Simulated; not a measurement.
# Calculations on BSiH5SO

Part 1: Relaxation

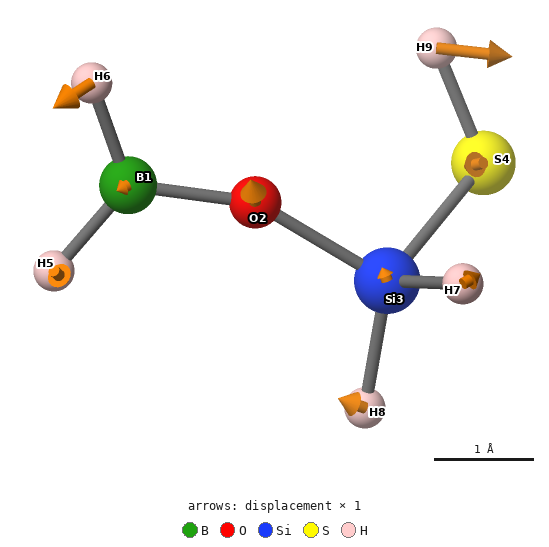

This is a relaxation of BSiH₅SO. The starting structure is drawn; orange arrows show the displacements, at their true length. The two geometries are superimposed by the best rigid fit.

A ball-and-stick model, seen at a tilt.

The run was meant to prepare an end point of a later path (torsion) calculation, from a guessed geometry; whether the relaxed structure still is that end point isn't judged here.

These are results of RKS r2SCANh-D4/6-31G, not measurements.

Input
```yaml
crystal:
  periodic: [false, false, false]
  atoms:
    - { symbol: B, position_ang: [-0.56729, 1.62183, 0.57898] }
    - { symbol: O, position_ang: [0.05097, 0.54172, 0.15184] }
    - { symbol: Si, position_ang: [0.55357, -0.98828, 0.20099] }
    - { symbol: S, position_ang: [-0.17512, -1.91001, -1.59312] }
    - { symbol: H, position_ang: [-1.14449, 1.60756, 1.60658] }
    - { symbol: H, position_ang: [-0.52256, 2.58814, -0.09033] }
    - { symbol: H, position_ang: [2.00496, -0.87761, 0.18107] }
    - { symbol: H, position_ang: [0.0022, -1.77276, 1.29483] }
    - { symbol: H, position_ang: [-0.20224, -0.81058, -2.33085] }
basis:
  gaussian: { orbitals: "6-31G" }
hamiltonian:
  xc: r2scanh
  dispersion: d4
relax:
  f_tol: 0.015
  max_steps: 40
```

Command:
```bash
dft run input.yaml --threads 1 --pin off --max-ram 2048MiB --backend cpu --events-out ev --progress --plain --runs-dir out
```

What did the optimiser do to the structure, and how much energy did it gain?

Answer. After 10 geometry steps the energy has fallen by 42.8 kJ/mol. The largest force component goes from 2 to 0.015 eV/Å. The largest move after the best rigid fit is that of H9, 0.78 Å. Largest moves by element: H 0.78 Å, O 0.36 Å, S 0.34 Å, Si 0.15 Å, B 0.14 Å. Some distances before and after: O2–Si3 1.611 → 1.731 Å, Si3–S4 2.145 → 2.217 Å, B1–O2 1.316 → 1.370 Å, S4–H9 1.324 → 1.374 Å. Bond angles that change, for instance: B1–O2–Si3 156.4° → 135.2°, O2–Si3–S4 106.1° → 110.7°, O2–Si3–H8 114.6° → 110.8°. Among other motions, groups turn about Si3–S4 by about 35°, O2–Si3 by about 20°. Cost: 58 s on 1 thread of Arm Neoverse V1, with other jobs on the host, peak memory 0.17 GiB.

Part 2: Relaxation

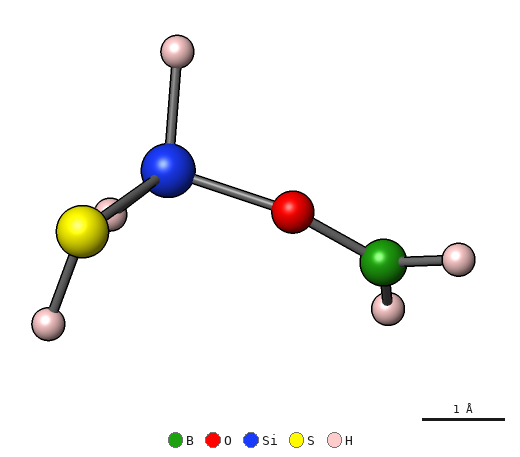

This is the input geometry for a relaxation of BSiH₅SO. A ball-and-stick model, seen at a tilt.

The run was meant to prepare an end point of a later path (torsion) calculation, from a guessed geometry; whether the relaxed structure still is that end point isn't judged here.

Theory: RKS r2SCANh-D4/6-31G.

Input file:
```yaml
crystal:
  periodic: [false, false, false]
  atoms:
    - { symbol: B, position_ang: [-0.56729, 1.62183, 0.57898] }
    - { symbol: O, position_ang: [0.05097, 0.54172, 0.15184] }
    - { symbol: Si, position_ang: [0.55357, -0.98828, 0.20099] }
    - { symbol: S, position_ang: [-0.17512, -1.91001, -1.59312] }
    - { symbol: H, position_ang: [-1.14449, 1.60756, 1.60658] }
    - { symbol: H, position_ang: [-0.52256, 2.58814, -0.09033] }
    - { symbol: H, position_ang: [2.00496, -0.87761, 0.18107] }
    - { symbol: H, position_ang: [0.0022, -1.77276, 1.29483] }
    - { symbol: H, position_ang: [-1.31108, -2.36148, -1.08371] }
basis:
  gaussian: { orbitals: "6-31G" }
hamiltonian:
  xc: r2scanh
  dispersion: d4
relax:
  f_tol: 0.015
  max_steps: 40
```

Launched with:
```bash
dft run input.yaml --threads 1 --pin off --max-ram 2048MiB --backend cpu --events-out ev --progress --plain --runs-dir out
```

Q: Predict the outcome.

A: After 11 accepted moves (14 points after the start) the energy has fallen by 40.9 kJ/mol. The largest force component goes from 1.9 to 0.0073 eV/Å. The line search rejected the trial steps at points 8, 9, 12 of the run, counted from 0. The largest move after the best rigid fit is that of H5, 0.47 Å. By element the largest moves are H 0.47 Å, O 0.34 Å, S 0.28 Å, Si 0.09 Å, B 0.04 Å. Among the contacts that change: O2–Si3 1.611 → 1.733 Å, Si3–S4 2.145 → 2.217 Å, B1–O2 1.316 → 1.370 Å, S4–H9 1.324 → 1.374 Å. Bond angles that change, for instance: B1–O2–Si3 156.4° → 134.7°, O2–Si3–H8 114.6° → 108.0°, S4–Si3–H7 111.1° → 104.8°. Cost: 78 s on 1 thread of Arm Neoverse V1, with other jobs on the host, peak memory 0.17 GiB.

The structure at the end:

```xyz
9

B    -0.5973    1.6012    0.5592
O     0.2778    0.7243   -0.0248
Si    0.6349   -0.9593    0.1790
S    -0.1561   -2.1693   -1.5021
H    -1.3318    1.2187    1.4324
H    -0.5953    2.7299    0.1742
H     2.1104   -1.1157    0.0990
H     0.0326   -1.4073    1.4777
H    -1.4840   -2.1733   -1.1475
```

After the run, drawn alike:

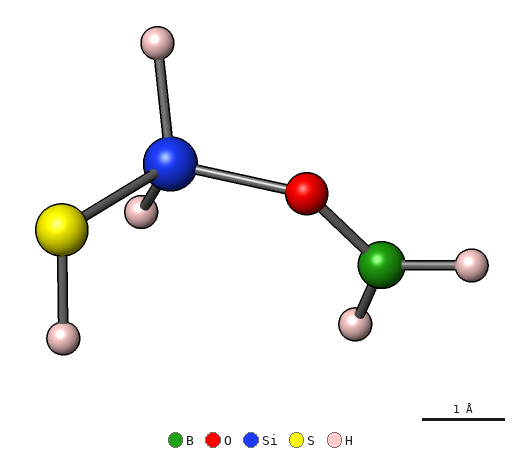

Part 3: Path

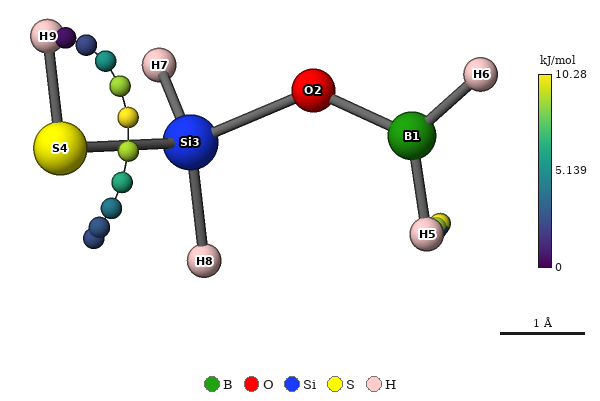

A search for the minimum-energy path of BSiH5SO by the nudged elastic band. Images are numbered from 0 (start) to 10 (end). The start is drawn whole; smaller spheres mark the moving atoms (H) in the later images, joined by lines and coloured by the energy of the image relative to the start. A ball-and-stick model, seen from a free direction.

Computed with an electronic-structure code, RKS r2SCANh-D4/6-31G. Settings: 9 movable images; climbing image; force threshold 0.03 eV/Å; iteration limit 27; starting path by image-dependent pair potential.

Question: Describe the path and its energy.

Answer: The motion is a rotation about the Si3–S4 bond by about 140°. No bond forms or breaks between the ends. Bond angles that change up to the highest image, for instance: S4–Si3–H8 104.4° → 111.1°, O2–Si3–S4 110.7° → 106.4°. The highest point, image 5, lies 10.3 kJ/mol above the start and 7.7 kJ/mol above the end; the end is at +2.6 kJ/mol relative to the start. The band converged in 15 iterations, with a climbing image at the top. At the top, the vibrational analysis gives one imaginary mode (226i cm⁻¹), as a transition state must have.
